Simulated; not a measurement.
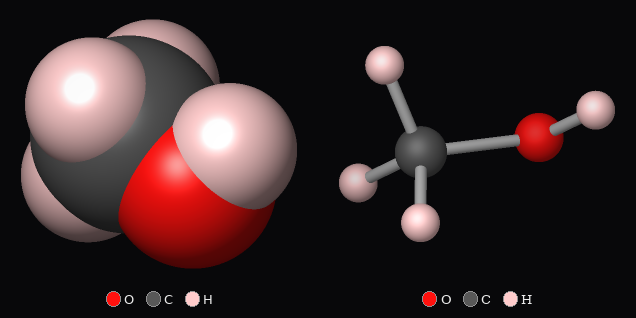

Two views of one molecule.

Give the formula.

Answer. CH₄O, 6 atoms: 1 carbon, 4 hydrogen and 1 oxygen.

How many sets of symmetry-equivalent atoms are there?

Answer. 5: 1 O, 1 C, 1 H, 2 H, 1 H.

Count the bonded pairs by element.

Answer. 3 C–H, 1 C–O, 1 O–H. Sticks follow a distance rule.

Which point group does it belong to?

Answer. Cs.

More results for the same structure follow; atom numbers are the same in all pictures, views and colours differ. The computed structure is the end point of a PBE0-D4/def2-TZVP optimisation.

Dipole moment

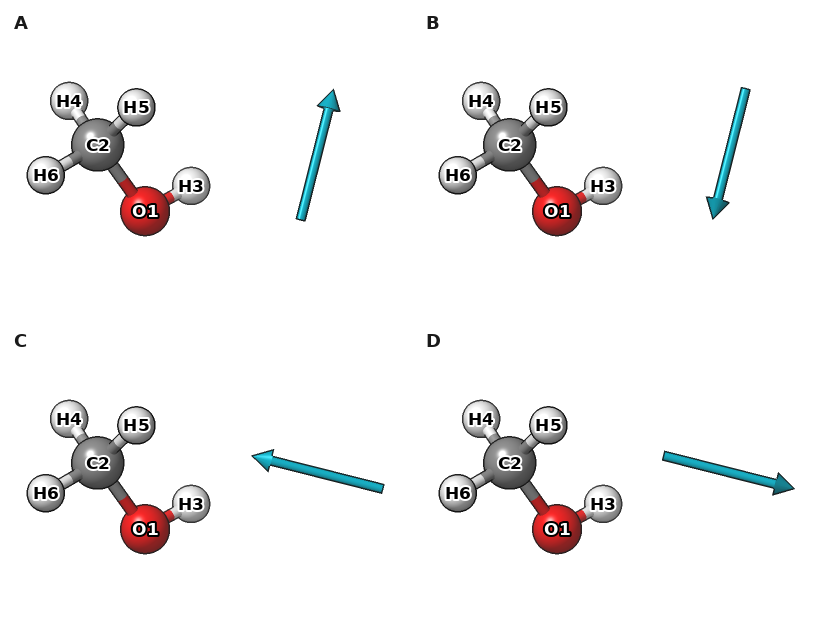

The same molecule four times, each with an arrow. Properties computed with RKS PBE0-D4/def2-TZVP.

Which arrow points along the dipole moment, from the negative to the positive end?

Answer. A. The dipole moment is 1.67 D; it points from the side of O1, H6 to the side of H4, H5 (the outermost atoms at the two ends).

Electronic properties

Method: RKS PBE0-D4/def2-TZVPP.

What is the LUMO energy (Kohn–Sham orbital)?

Answer. 1.10 eV.

Estimate the HOMO energy (Kohn–Sham orbital).

Answer. −7.89 eV.

Vibrations

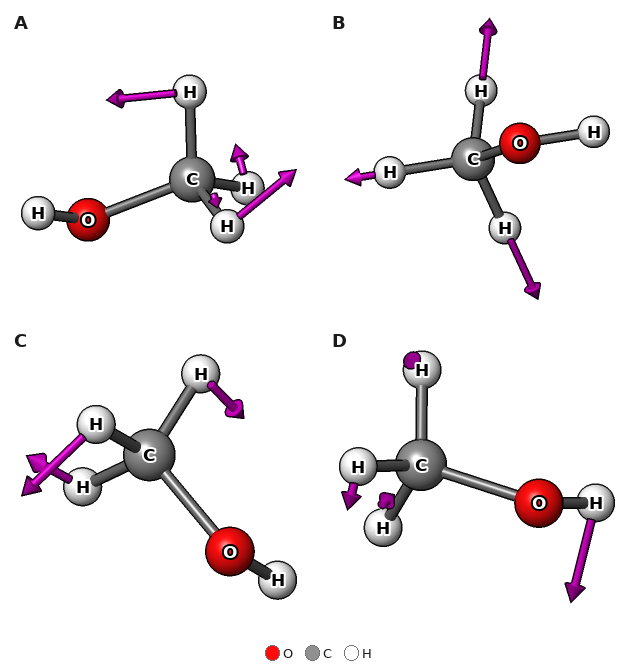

4 normal modes of one molecule or complex, as arrows. Harmonic vibrations computed with RKS PBE0-D4/def2-TZVP at a stationary point of the same level.

Match the panels to the wavenumbers 307 cm⁻¹, 1174 cm⁻¹, 1490 cm⁻¹, 3005 cm⁻¹.

Answer. A: 1174 cm⁻¹, H–C–O bending
B: 3005 cm⁻¹, in-phase stretching of 2 C–H bonds
C: 1490 cm⁻¹, H–C–H bending
D: 307 cm⁻¹, a torsion or out-of-plane motion in which bond lengths and bond angles hardly change

Charges

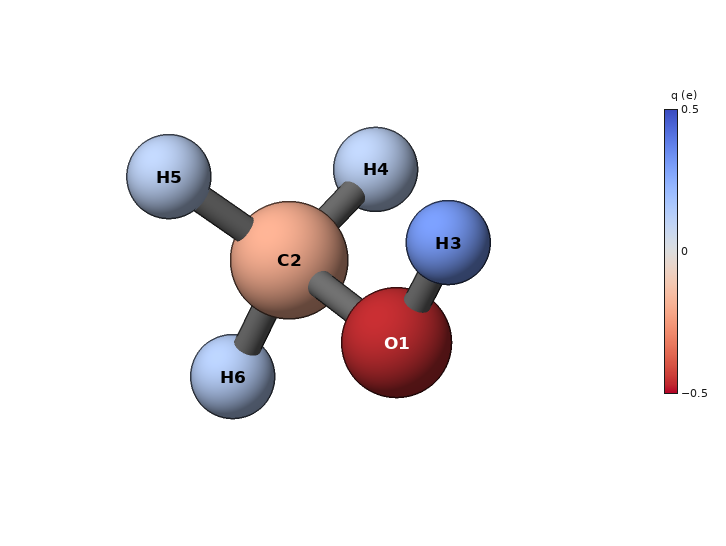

Atoms are coloured by their Mulliken charges. Method: RKS PBE0-D4/def2-TZVP.

Give the Mulliken charges atom by atom.

```tsv
atom	value (e)
O1	−0.46
C2	−0.19
H3	0.31
H4	0.11
H5	0.11
H6	0.13
```

Mulliken values depend strongly on the basis set and can even reverse the polarity of a bond.

Wall-clock times with 6 atoms in the input: PBE0-D4/def2-TZVPP, 0.4 s; PBE0-D4/def2-TZVP relaxation, 1.7 s; PBE0-D4/def2-TZVP vibrational analysis, 7.5 s. They ran on 4 threads of AMD EPYC 7R13. Launch command: `dft run in.yaml --threads 4 --pin off --events-out ev --progress --plain --max-ram 41984MiB --backend cpu`. This isn't a like-for-like benchmark. The hosts were shared, and the program was a development build.
